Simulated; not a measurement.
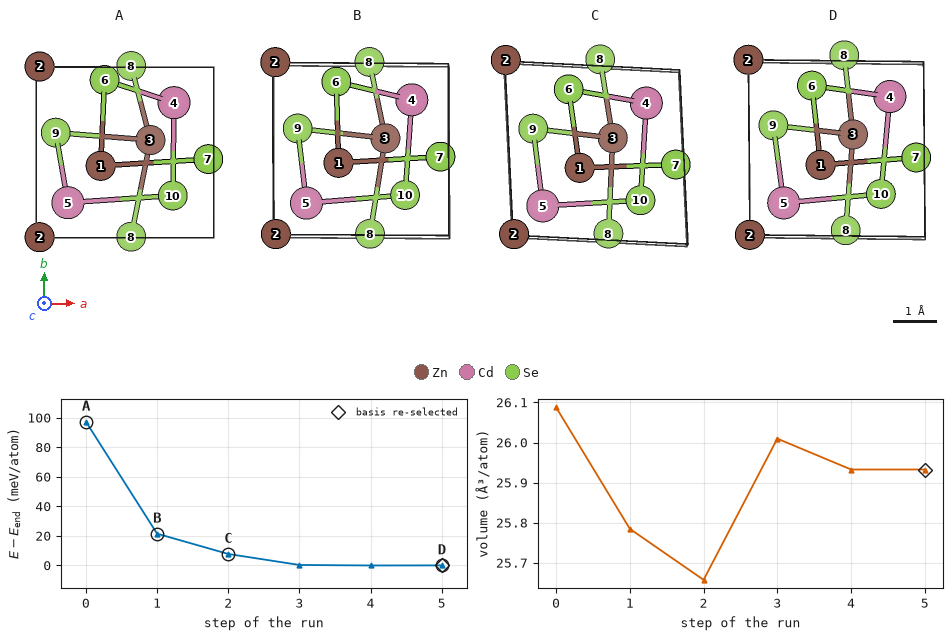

Frames of a relaxation of a crystal of Zn₃Cd₂Se₅ (a generated structure, set up in P1) (coarse preliminary run), marked on the history of the run. The picture is a ball-and-stick view of the cell of the calculation, seen along the c axis.

The calculation used DFT PBE, scalar-relativistic, plane waves, PAW. Settings: plane-wave cutoff 420 eV; k-point mesh 4 × 4 × 4; occupations gaussian; smearing width 0.1 eV; no spin polarisation; cell and atoms relaxed; force threshold 0.025 eV/Å; at most 60 steps.

Q: What happens along the run?

A: Se6 moves most relative to the cell: 0.33 Å in a general direction near [−1 −2 0]. Largest moves by element: Se 0.33 Å, Zn 0.23 Å, Cd 0.14 Å. The volume changes by −0.6 %, with a 4.243 → 4.181 Å (−1.5 %), b 4.084 → 4.181 Å (+2.4 %), c 15.382 → 15.125 Å (−1.7 %), α 98.8° → 97.9°, γ 88.9° → 90.0°. Near-neighbour distances that change, for instance: Zn3–Se9 2.824 → 2.499 Å, Zn1–Se6 2.802 → 2.499 Å, Zn1–Se7 2.779 → 2.505 Å, Zn3–Se9 (another image) 2.274 → 2.499 Å. Bond angles that change, for instance: Zn1–Se6–Cd4 126.6° → 109.8°, Zn1–Se6–Cd4 96.6° → 109.8°, Se6–Cd4–Se10 100.4° → 112.5°. The space group (tolerance 0.01 Å) goes from P1 (No. 1) to I-4m2 (No. 119). After 4 accepted moves (5 points after the start) the energy has fallen by 97.3 meV per atom. Largest force component: 1.5 eV/Å at the start, 0.0062 eV/Å at the end. Pressure: 1.38 GPa at the start and 0.00 GPa at the end. The SCF was repeated once at an unchanged geometry on a basis and grid sized afresh for the cell, which shifted the energy by less than 0.05 meV per atom at most. Energy changes below include the shifts from bases selected anew. From step 0 to 1: Se6 moves most (0.19 Å), volume −1.2 %, energy −75.9 meV per atom. From step 1 to 2: Zn3 moves most (0.18 Å), volume −0.5 %, energy −13.7 meV per atom. From step 2 to 5: Cd5 moves most (0.06 Å), volume +1.1 %, energy −7.7 meV per atom.

| step | E − E(0), meV/atom | largest force component, eV/Å | pressure, GPa | volume, Å³/atom | note |
| --- | --- | --- | --- | --- | --- |
| 0 | 0.00 | 1.4633 | 1.38 | 26.088 |  |
| 1 | -75.86 | 0.7807 | 0.66 | 25.785 |  |
| 2 | -89.60 | 0.0538 | 0.47 | 25.658 |  |
| 3 | -97.06 | 0.0432 | -0.16 | 26.010 |  |
| 4 | -97.40 | 0.0062 | 0.00 | 25.933 |  |
| 5 | -97.35 | 0.0062 | 0.00 | 25.933 | same geometry, new basis |

Time and hardware: a run of the PBE cell relaxation behind this (10 atoms in its input) took 3.4 min of wall time on 4 threads of Arm Neoverse V1, with a peak memory of 1.2 GiB. Launch command: `dft run input.yaml --threads 4 --pin off --max-ram 8192MiB --backend cpu --events-out ev --progress --plain --runs-dir out`. The host was shared, so the time is rough. The program was a development build.
